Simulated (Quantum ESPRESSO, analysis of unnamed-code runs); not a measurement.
## Vibrations at N_P in InP (F-43m) from displaced atoms (Quantum ESPRESSO)

Aim: the highest vibrational modes at N_P in InP (F-43m), charge 0, from forces under small displacements. Model: a cell of 64 host atoms with 1 P taken out and 1 N put in.

Main program and level: Quantum ESPRESSO 7.5; Quantum ESPRESSO plane-wave DFT, PBE, GBRV 1.5 PBE potentials; relaxation and finite-displacement force constants of a defect supercell.

## (1) The starting structure

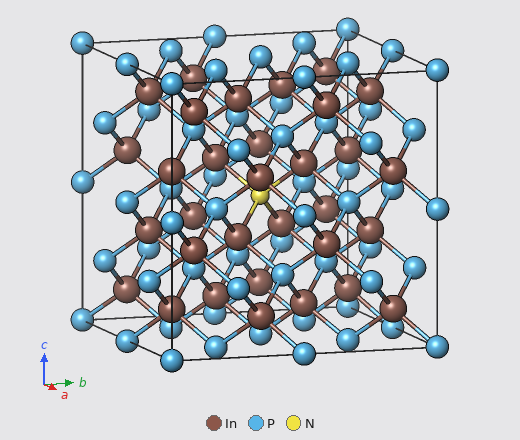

The starting structure, seen slightly off an axis (indium brown, phosphorus blue, nitrogen yellow). Bonds to atoms that aren't drawn are left out. Some periodic images of atoms are drawn too.

The cell holds 64 atoms: 32 In, 31 P and 1 N. Its edges and angles: a = 11.874 Å, b = 11.874 Å, c = 11.874 Å, α = 90.0°, β = 90.0°, γ = 90.0°. It derives from InP. Nearest the centre at fractional (0.375, 0.375, 0.375): N8 at 0.01 Å, In12 at 2.56 Å, In57 at 2.57 Å, In34 at 2.57 Å, In19 at 2.57 Å, P15 at 4.19 Å, P23 at 4.19 Å, P21 at 4.20 Å.

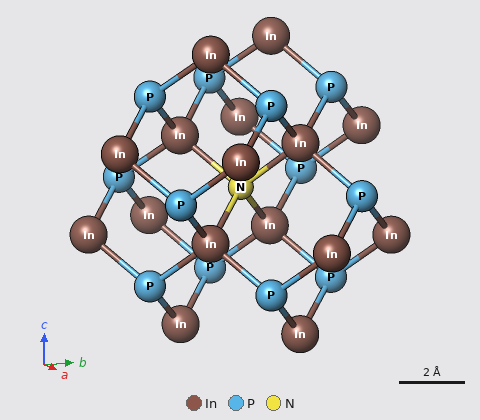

The atoms within 5 Å of the centre.

The host's cell was relaxed beforehand at this level; the supercell's shortest repeat is 11.9 Å, and it is sampled at the zone centre.

## (2) Relaxation

Harmonic modes want a structure without forces; the start is slightly displaced and has no symmetry.

Contents of pw.in:

```
&CONTROL
  calculation = 'relax'
  prefix = 'pwscf'
  outdir = './tmp'
  pseudo_dir = './pseudo'
  tprnfor = .true.
  disk_io = 'low'
  nstep = 90
  forc_conv_thr = 0.00047
  etot_conv_thr = 0.0001
/
&SYSTEM
  ibrav = 0
  nat = 64
  ntyp = 3
  ecutwfc = 45
  ecutrho = 360
  nbnd = 296
  occupations = 'smearing'
  smearing = 'fd'
  degauss = 0.00073499
  nosym = .true.
/
&ELECTRONS
  conv_thr = 6d-08
  electron_maxstep = 100
  mixing_beta = 0.5
/
&IONS
  ion_dynamics = 'bfgs'
/
ATOMIC_SPECIES
In   114.8180 in_pbe_v1.4.uspp.F.UPF
P     30.9738 p_pbe_v1.5.uspp.F.UPF
N     14.0070 n_pbe_v1.2.uspp.F.UPF
CELL_PARAMETERS angstrom
  11.8742398762    0.0000000000    0.0000000000
   0.0000000000    0.0000000000  -11.8742398762
   0.0000000000   11.8742398762    0.0000000000
ATOMIC_POSITIONS crystal
In    -0.0010130309    0.0003137400   -0.0016729816
In     0.0005311227    0.2498614146    0.2514350980
In     0.2493018745   -0.0009458447    0.2490086350
In     0.2520651213    0.2515579886    0.0003445721
P      0.1237894823    0.1247437110    0.3770212061
P      0.1228119001    0.3764694321    0.1248942717
P      0.3742050589    0.1259010851    0.1243835321
N      0.3756990491    0.3757445924    0.3749203074
In     0.0005174704    0.0020755308    0.5010483054
In    -0.0003243114    0.2502187364    0.7487610819
In     0.2483711563    0.0000478587    0.7500261369
In     0.2496155488    0.2505004830    0.4986762186
P      0.1236213910    0.1247160420    0.8732880478
P      0.1235986262    0.3740947787    0.6264783634
P      0.3724762805    0.1263917311    0.6253437637
P      0.3750417592    0.3775118616    0.8750551176
In    -0.0002948684    0.4987847636   -0.0003231239
In    -0.0014924494    0.7513882650    0.2509323231
In     0.2495815005    0.4981699065    0.2489382817
In     0.2507177888    0.7491891064    0.0030718587
P      0.1260674276    0.6257662952    0.3760619832
P      0.1249115374    0.8755009383    0.1267058636
P      0.3752384989    0.6242304141    0.1249731897
P      0.3745390331    0.8746938144    0.3748075306
In     0.0001301428    0.4988684121    0.4989073329
In    -0.0016402918    0.7516200933    0.7484827043
In     0.2512215169    0.5012266508    0.7495444655
In     0.2485649337    0.7513325156    0.5005319892
P      0.1233930615    0.6265117276    0.8757756198
P      0.1245926836    0.8755625649    0.6249914586
P      0.3749316664    0.6256529607    0.6266911906
P      0.3734091944    0.8752586685    0.8726797516
In     0.4995550153    0.0005864518    0.0003348731
In     0.4993953653    0.2506565807    0.2490888060
In     0.7502024046   -0.0001268820    0.2495195237
In     0.7524016534    0.2519909778    0.0006052406
P      0.6271898618    0.1261892297    0.3754393675
P      0.6261458194    0.3757771679    0.1250223033
P      0.8741997270    0.1249392142    0.1237450585
P      0.8763501707    0.3744683987    0.3745893816
In     0.5023693888   -0.0003253122    0.4984656820
In     0.4996128970    0.2512958899    0.7486619066
In     0.7499806912    0.0006715249    0.7505480731
In     0.7500687082    0.2496253723    0.5009123220
P      0.6260973378    0.1243835323    0.8755828528
P      0.6273074749    0.3748364470    0.6257872149
P      0.8758968285    0.1254266018    0.6238389274
P      0.8760020273    0.3730440495    0.8757968342
In     0.5000132299    0.4975401622   -0.0018472691
In     0.5013805846    0.7482620062    0.2486625618
In     0.7500409325    0.5005310074    0.2477085749
In     0.7493571330    0.7510005719    0.0020096210
P      0.6246796207    0.6254787331    0.3746503850
P      0.6238453062    0.8736397386    0.1252767591
P      0.8757882328    0.6264524918    0.1238283472
P      0.8751502920    0.8757960497    0.3741074206
In     0.4978781447    0.4988420912    0.5024639366
In     0.4987697225    0.7483041183    0.7511472864
In     0.7469814236    0.5004901028    0.7493065517
In     0.7508189002    0.7502910898    0.4998465602
P      0.6249262630    0.6222714290    0.8773411929
P      0.6243370189    0.8715986625    0.6238299327
P      0.8737623486    0.6249537888    0.6242756563
P      0.8756104554    0.8745061024    0.8762999176
K_POINTS gamma
```

The run is started by

```
$ OMP_NUM_THREADS=1 mpirun -n 4 pw.x -in pw.in > pw.out
```

What it wrote:

```text
[shortened: banners, details of potentials and solvers, and blank lines are left out]
     gamma-point specific algorithms are used
     one sub-group per band group will be used
     scalapack distributed-memory algorithm (size of sub-group:  2*  2 procs)
     bravais-lattice index     =            0
     lattice parameter (alat)  =      22.4391  a.u.
     unit-cell volume          =   11298.3248 (a.u.)^3
     number of atoms/cell      =           64
     number of atomic types    =            3
     number of electrons       =       576.00
     number of Kohn-Sham states=          296
     kinetic-energy cutoff     =      45.0000  Ry
     charge density cutoff     =     360.0000  Ry
     scf convergence threshold =      6.0E-08
     mixing beta               =       0.5000
     number of iterations used =            8  plain     mixing
     energy convergence thresh.=      1.0E-04
     force convergence thresh. =      4.7E-04
     Exchange-correlation= SLA  PW   PBE  PBE
                           (   1   4   3   4   0   0   0)
     nstep                     =           90
     crystal axes: (cart. coord. in units of alat)
               a(1) = (   1.000000   0.000000   0.000000 )
               a(2) = (   0.000000   0.000000  -1.000000 )
               a(3) = (   0.000000   1.000000   0.000000 )
     PseudoPot. # 1 for In read from file:
     in_pbe_v1.4.uspp.F.UPF
     Pseudo is Ultrasoft + core correction, Zval = 13.0
[...]
PseudoPot. # 2 for P  read from file:
     p_pbe_v1.5.uspp.F.UPF
     Pseudo is Ultrasoft + core correction, Zval =  5.0
[...]
PseudoPot. # 3 for N  read from file:
     n_pbe_v1.2.uspp.F.UPF
     Pseudo is Ultrasoft + core correction, Zval =  5.0
     atomic species   valence    mass     pseudopotential
     In               13.00   114.81800     In( 1.00)
     P                 5.00    30.97380     P ( 1.00)
     N                 5.00    14.00700     N ( 1.00)
     No symmetry found
     site n.     atom                  positions (alat units)
         1        In     tau(   1) = (  -0.0010130  -0.0016730  -0.0003137  )
         2        In     tau(   2) = (   0.0005311   0.2514351  -0.2498614  )
         3        In     tau(   3) = (   0.2493019   0.2490086   0.0009458  )
         4        In     tau(   4) = (   0.2520651   0.0003446  -0.2515580  )
[...]
number of k points=     1  Fermi-Dirac smearing, width (Ry)=  0.0007
                       cart. coord. in units 2pi/alat
        k(    1) = (   0.0000000   0.0000000   0.0000000), wk =   2.0000000
     Dense  grid:   651820 G-vectors     FFT dimensions: ( 135, 135, 135)
     Smooth grid:   230332 G-vectors     FFT dimensions: (  96,  96,  96)
     starting charge     527.9950, renormalised to     576.0000
     Self-consistent Calculation
     iteration #  1     ecut=    45.00 Ry     beta= 0.50
     total energy              =   -4746.02659058 Ry
     estimated scf accuracy    <      78.53094170 Ry
     iteration #  2     ecut=    45.00 Ry     beta= 0.50
     total energy              =   -4771.29294282 Ry
     estimated scf accuracy    <       8.16062780 Ry
     iteration #  3     ecut=    45.00 Ry     beta= 0.50
     total energy              =   -4772.36011122 Ry
     estimated scf accuracy    <       6.29587121 Ry
[...]
estimated scf accuracy    <       0.00119258 Ry
     iteration #  9     ecut=    45.00 Ry     beta= 0.50
     total energy              =   -4773.14007422 Ry
     estimated scf accuracy    <       0.00017911 Ry
     iteration # 10     ecut=    45.00 Ry     beta= 0.50
     total energy              =   -4773.14017585 Ry
     estimated scf accuracy    <       0.00002344 Ry
[... 147 further cycles ...]
     iteration #  8     ecut=    45.00 Ry     beta= 0.50
     End of self-consistent calculation
          k = 0.0000 0.0000 0.0000 ( 28778 PWs)   bands (ev):
    -8.5506  -7.8554  -7.8552  -7.8340  -7.8212  -7.8211  -7.8204  -7.8201
    -7.8200  -7.8169  -7.8167  -7.8166  -7.7948  -7.7946  -7.7945  -7.7927
    -7.7897  -7.7895  -7.7895  -7.7852  -7.7851  -7.7765  -7.7764  -7.7763
    -7.7721  -7.7509  -7.7509  -7.7506  -7.7468  -7.7374  -7.7368  -7.7013
[...]
the Fermi energy is     6.5677 ev
!    total energy              =   -4773.23801121 Ry
     estimated scf accuracy    <          4.5E-10 Ry
     smearing contrib. (-TS)   =      -0.00000490 Ry
     internal energy E=F+TS    =   -4773.23800631 Ry
     The total energy is F=E-TS. E is the sum of the following terms:
     one-electron contribution =   -1863.24114941 Ry
     hartree contribution      =    1314.99609298 Ry
     xc contribution           =   -1398.08794124 Ry
     ewald contribution        =   -2826.90500864 Ry
     convergence has been achieved in   8 iterations
     Forces acting on atoms (cartesian axes, Ry/au):
     atom    1 type  1   force =     0.00005774    0.00026618   -0.00025774
     atom    2 type  1   force =    -0.00033780    0.00000570   -0.00024203
     atom    3 type  1   force =    -0.00011916   -0.00029896    0.00050625
     atom    4 type  1   force =     0.00022518   -0.00007524    0.00020050
[...]
Total force =     0.002711     Total SCF correction =     0.000077
     Energy error            =      2.2E-05 Ry
     Gradient error          =      5.7E-04 Ry/Bohr
     number of scf cycles    =  16
     number of bfgs steps    =  15
     energy             old  =   -4773.2379891115 Ry
     energy             new  =   -4773.2380112062 Ry
     CASE: energy            _new < energy            _old
     new trust radius        =       0.0027646711 bohr
     new conv_thr            =       0.0000000006 Ry
ATOMIC_POSITIONS (crystal)
In               0.0000882389        0.0000522602       -0.0001857777
In               0.0008118964        0.2499369840        0.2499806834
In               0.2501704312        0.0010924688        0.2501459604
In               0.2499192608        0.2504717291        0.0006982699
[...]
Self-consistent Calculation
     iteration #  1     ecut=    45.00 Ry     beta= 0.50
     total energy              =   -4773.23801245 Ry
     estimated scf accuracy    <       0.00002896 Ry
     iteration #  2     ecut=    45.00 Ry     beta= 0.50
     total energy              =   -4773.23801716 Ry
     estimated scf accuracy    <       0.00005613 Ry
     iteration #  3     ecut=    45.00 Ry     beta= 0.50
     total energy              =   -4773.23802578 Ry
     estimated scf accuracy    <       0.00000131 Ry
[...]
estimated scf accuracy    <       0.00000001 Ry
     iteration #  7     ecut=    45.00 Ry     beta= 0.50
     total energy              =   -4773.23802632 Ry
     estimated scf accuracy    <          2.4E-09 Ry
     iteration #  8     ecut=    45.00 Ry     beta= 0.50
     total energy              =   -4773.23802632 Ry
     estimated scf accuracy    <          6.5E-10 Ry
     iteration #  9     ecut=    45.00 Ry     beta= 0.50
     End of self-consistent calculation
          k = 0.0000 0.0000 0.0000 ( 28778 PWs)   bands (ev):
    -8.5505  -7.8551  -7.8550  -7.8337  -7.8213  -7.8211  -7.8200  -7.8198
    -7.8194  -7.8167  -7.8166  -7.8165  -7.7946  -7.7945  -7.7944  -7.7920
    -7.7900  -7.7899  -7.7897  -7.7855  -7.7854  -7.7765  -7.7765  -7.7763
    -7.7722  -7.7508  -7.7507  -7.7505  -7.7471  -7.7377  -7.7373  -7.7010
[...]
the Fermi energy is     6.5677 ev
!    total energy              =   -4773.23802632 Ry
     estimated scf accuracy    <          1.5E-10 Ry
     smearing contrib. (-TS)   =      -0.00000487 Ry
     internal energy E=F+TS    =   -4773.23802145 Ry
     The total energy is F=E-TS. E is the sum of the following terms:
     one-electron contribution =   -1863.26145356 Ry
     hartree contribution      =    1315.00647283 Ry
     xc contribution           =   -1398.08809514 Ry
     ewald contribution        =   -2826.89494559 Ry
     convergence has been achieved in   9 iterations
     Forces acting on atoms (cartesian axes, Ry/au):
     atom    1 type  1   force =     0.00002892    0.00020730   -0.00007536
     atom    2 type  1   force =    -0.00015729   -0.00005097   -0.00015727
     atom    3 type  1   force =    -0.00021875   -0.00016690    0.00027691
     atom    4 type  1   force =     0.00000618   -0.00002223    0.00014846
[...]
Total force =     0.001949     Total SCF correction =     0.000045
     Energy error            =      1.5E-05 Ry
     Gradient error          =      4.1E-04 Ry/Bohr
     bfgs converged in  17 scf cycles and  16 bfgs steps
     (criteria: energy <  1.0E-04 Ry, force <  4.7E-04 Ry/Bohr)
     End of BFGS Geometry Optimization
     Final energy             =   -4773.2380263215 Ry
Begin final coordinates
ATOMIC_POSITIONS (crystal)
In               0.0000882389        0.0000522602       -0.0001857777
In               0.0008118964        0.2499369840        0.2499806834
In               0.2501704312        0.0010924688        0.2501459604
In               0.2499192608        0.2504717291        0.0006982699
[...]
End final coordinates
   JOB DONE.
```

Wall time 30 min (4 MPI ranks of Arm Neoverse V2, shared host); peak memory 3.8 GiB.

[end of part 1 of 2]

[Logs are printed without paths, hosts, clocks, repeated set-up lines and the standing remarks that a program may print on its own settings, such as how far it seeks lower states.]

[Hosts, paths, dates, database ids (printed as entryN), source tags and the programs' standing remarks are cut or masked in the printed files.]
